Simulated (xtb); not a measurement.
**Run report: C4H9Al (charge +1), energy and gradient calculation**

C4H9Al, charge +1, multiplicity 2, computed with GFN0-xTB (xtb 6.7.1).

The geometry is that of the parent species in another charge or spin state. The geometry comes from this level: GFN2-xTB.

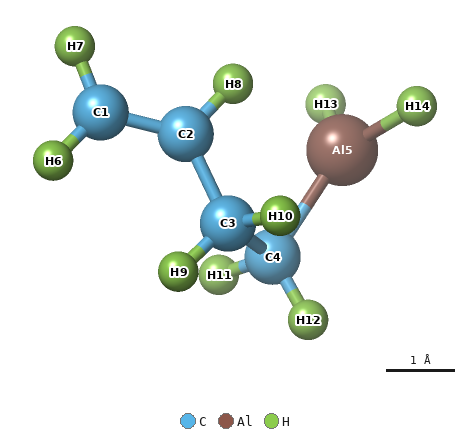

**Figure 1.** The input geometry (ball-and-stick view, seen at a tilt; atoms are numbered from 1 in the order of the input). Sticks mark near contacts.

The input (input.xyz):
```
14

C     -0.627720    -0.403300     2.125560
C     -0.132180     0.123540     1.023740
C      0.906880    -0.471200     0.138430
C      0.351970    -0.590000    -1.302440
Al    -0.474270     1.197150    -1.658900
H     -0.275250    -1.349890     2.501930
H     -1.393600     0.083980     2.704340
H     -0.504130     1.091410     0.661480
H      1.232150    -1.440260     0.525810
H      1.775380     0.198060     0.129080
H     -0.408880    -1.387190    -1.312620
H      1.159740    -0.951930    -1.952660
H     -1.975020     1.396910    -1.997810
H      0.364910     2.502710    -1.585940
```

Machine: 1 thread of Intel Xeon (Sapphire Rapids), 128 GiB of memory available, shared host.

Run as:
```bash
xtb --json --chrg 1 -u 1 --gfn 0 --grad -- input.xyz > input.out 2> xtb.err
```

Output:
```
* xtb version 6.7.1
   ID    Z sym.   atoms
    1    6 C      1-4
    2   13 Al     5
    3    1 H      6-14

           -------------------------------------------------
          |                Calculation Setup                |
           -------------------------------------------------

          program call               : xtb --json --chrg 1 -u 1 --gfn 0 --grad -- input.xyz
          coordinate file            : input.xyz
          omp threads                :                     1

           -------------------------------------------------
          |                 G F N 0 - x T B                 |
           -------------------------------------------------

      * Hamiltonian:
        H0-scaling (s, p, d)           2.000000    2.486800    2.270000
        zeta-weighting                 1.000000
      * Dispersion:
        s8                             2.850000
        a1                             0.800000
        a2                             4.600000
        s9                             0.000000
      * Repulsion:
        kExp                           1.500000
        rExp                           1.000000
      * Coulomb:
        alpha                          0.000000
        third order                    atomic
        anisotropic                    false
      * Polar bond correction:
        rad-shift                      0.053700
        strength                      -0.012900
        en-exp                         3.484700
        en-scale                       0.509700

          ...................................................
          :                      SETUP                      :
          :.................................................:
          :  # basis functions                  44          :
          :  # atomic orbitals                  43          :
          :  # shells                           29          :
          :  # electrons                        27          :
          :  electronic temp.          300.0000000     K    :
          :  accuracy                    1.0000000          :
          :  -> integral cutoff          0.2500000E+02      :
          :  -> integral neglect         0.1000000E-07      :
          ...................................................
  Checking positiv definite overlap ...  done.

         #    Occupation            Energy/Eh            Energy/eV
      -------------------------------------------------------------
         1        2.0000           -0.6430124             -17.4973
       ...           ...                  ...                  ...
         8        2.0000           -0.5195183             -14.1368
         9        2.0000           -0.5150632             -14.0156
        10        2.0000           -0.5046038             -13.7310
        11        2.0000           -0.5005284             -13.6201
        12        2.0000           -0.4825607             -13.1311
        13        1.9949           -0.4416965             -12.0192
        14        1.0051           -0.4316934             -11.7470 (HOMO)
        15                         -0.2568582              -6.9895 (LUMO)
        16                         -0.2400933              -6.5333
        17                         -0.2135626              -5.8113
        18                         -0.1638064              -4.4574
        19                         -0.1615307              -4.3955
       ...                                ...                  ...
        43                          1.7077329              46.4698
      -------------------------------------------------------------
                  HL-Gap            0.1748352 Eh            4.7575 eV
             Fermi-level            0.0000000 Eh            0.0000 eV

 EHT (total)                   0 d,  0 h,  0 min,  0.003 sec
 EHT setup                      ...        0 min,  0.000 sec (  2.016%)
 Coordination number            ...        0 min,  0.000 sec (  0.916%)
 EEQ model density              ...        0 min,  0.000 sec (  1.303%)
 D4 Dispersion                  ...        0 min,  0.000 sec (  3.796%)
 Integral evaluation            ...        0 min,  0.001 sec ( 30.050%)
 Cholesky factorization         ...        0 min,  0.000 sec (  1.401%)
 Zeroth order Hamiltonian       ...        0 min,  0.000 sec (  9.480%)
 Gradient calculation           ...        0 min,  0.002 sec ( 47.439%)

         :::::::::::::::::::::::::::::::::::::::::::::::::::::
         ::                     SUMMARY                     ::
         :::::::::::::::::::::::::::::::::::::::::::::::::::::
         :: total energy             -13.060093913437 Eh    ::
         :: gradient norm              0.070554672468 Eh/a0 ::
         :: HOMO-LUMO gap              4.757507322342 eV    ::
         ::.................................................::
         :: H0 energy                -14.582952725118 Eh    ::
         :: repulsion energy           0.227664020052 Eh    ::
         :: electrostat energy         1.298385507246 Eh    ::
         :: -> Gsolv                   0.000000000000 Eh    ::
         ::    -> Gsasa                0.000000000000 Eh    ::
         ::    -> Gshift               0.000000000000 Eh    ::
         :: dispersion energy         -0.003190715617 Eh    ::
         :: short-range corr.          0.000000000000 Eh    ::
         :: add. restraining           0.000000000000 Eh    ::
         :: total charge               1.000000000000 e     ::
         :::::::::::::::::::::::::::::::::::::::::::::::::::::

           -------------------------------------------------
          |                Property Printout                |
           -------------------------------------------------

    * Orbital Energies and Occupations

         #    Occupation            Energy/Eh            Energy/eV
      -------------------------------------------------------------
         1        2.0000           -0.6430124             -17.4973
         2        2.0000           -0.6277461             -17.0818
         3        2.0000           -0.6073170             -16.5259
         4        2.0000           -0.5939430             -16.1620
         5        2.0000           -0.5632796             -15.3276
         6        2.0000           -0.5396090             -14.6835
         7        2.0000           -0.5367467             -14.6056
         8        2.0000           -0.5195183             -14.1368
         9        2.0000           -0.5150632             -14.0156
        10        2.0000           -0.5046038             -13.7310
        11        2.0000           -0.5005284             -13.6201
        12        2.0000           -0.4825607             -13.1311
        13        1.9949           -0.4416965             -12.0192
        14        1.0051           -0.4316934             -11.7470 (HOMO)
        15                         -0.2568582              -6.9895 (LUMO)
        16                         -0.2400933              -6.5333
        17                         -0.2135626              -5.8113
        18                         -0.1638064              -4.4574
        19                         -0.1615307              -4.3955
        20                         -0.1370883              -3.7304
        21                         -0.1315834              -3.5806
        22                         -0.1209996              -3.2926
        23                         -0.1168026              -3.1784
        24                         -0.1095252              -2.9803
        25                         -0.0859113              -2.3378
       ...                                ...                  ...
        43                          1.7077329              46.4698
      -------------------------------------------------------------
                  HL-Gap            0.1748352 Eh            4.7575 eV
             Fermi-level            0.0000000 Eh            0.0000 eV

     #   Z          covCN         q      C6AA      α(0)
     1   6 C        2.836    -0.285    37.807    10.044
     2   6 C        2.924    -0.036    30.452     9.021
     3   6 C        3.883    -0.104    25.121     7.214
     4   6 C        3.660    -0.327    30.902     8.065
     5  13 Al       2.729     0.305   139.683    23.032
     6   1 H        0.926     0.231     0.954     1.527
     7   1 H        0.926     0.239     0.922     1.501
     8   1 H        0.938     0.126     1.561     1.953
     9   1 H        0.924     0.161     1.321     1.798
    10   1 H        0.924     0.153     1.372     1.832
    11   1 H        0.923     0.199     1.104     1.643
    12   1 H        0.923     0.205     1.074     1.621
    13   1 H        0.880     0.069     2.100     2.269
    14   1 H        0.880     0.063     2.170     2.306

 Mol. C6AA /au·bohr⁶  :       1959.741584
 Mol. C8AA /au·bohr⁸  :      72668.394169
 Mol. α(0) /au        :         73.826726

Wiberg/Mayer (AO) data.
largest (>0.10) Wiberg bond orders for each atom

 ---------------------------------------------------------------------------
     #   Z sym  total        # sym  WBO       # sym  WBO       # sym  WBO
 ---------------------------------------------------------------------------
     1   6 C    3.986 --     2 C    1.920     7 H    0.978     6 H    0.972
     2   6 C    3.956 --     1 C    1.920     3 C    1.026     8 H    0.859
                             5 Al   0.102
     3   6 C    3.984 --     4 C    1.055     2 C    1.026    10 H    0.935
                             9 H    0.917
     4   6 C    3.611 --     3 C    1.055    12 H    0.940    11 H    0.922
                             5 Al   0.519
     5  13 Al   2.722 --    14 H    0.900    13 H    0.899     4 C    0.519
                             8 H    0.111     2 C    0.102
     6   1 H    0.987 --     1 C    0.972
     7   1 H    0.988 --     1 C    0.978
     8   1 H    0.976 --     2 C    0.859     5 Al   0.111
     9   1 H    0.978 --     3 C    0.917
    10   1 H    0.984 --     3 C    0.935
    11   1 H    0.989 --     4 C    0.922
    12   1 H    0.987 --     4 C    0.940
    13   1 H    0.909 --     5 Al   0.899
    14   1 H    0.906 --     5 Al   0.900
 ---------------------------------------------------------------------------

Topologies differ in total number of bonds
Writing topology from bond orders to xtbtopo.mol

 dipole moment from electron density (au)
     X       Y       Z
   0.7654  -1.1645  -1.4675  total (Debye):    5.144

           -------------------------------------------------
          | TOTAL ENERGY              -13.060093913437 Eh   |
          | GRADIENT NORM               0.070554672468 Eh/α |
          | HOMO-LUMO GAP               4.757507322342 eV   |
           -------------------------------------------------

------------------------------------------------------------------------
------------------------------------------------------------------------
 total:
 *  cpu-time:     0 d,  0 h,  0 min,  0.013 sec
 * ratio c/w:     0.991 speedup
 SCF:
 *  cpu-time:     0 d,  0 h,  0 min,  0.004 sec
 * ratio c/w:     1.000 speedup
```

Standard error:
```
normal termination of xtb
```

Results in brief:

- outcome: converged
- electrons treated: 27
- total energy: −13.060094 hartree
- dispersion energy: −0.003191 hartree
- basis functions: 44
- largest force: 2.972 eV/Å
- peak memory: 0.068 GiB
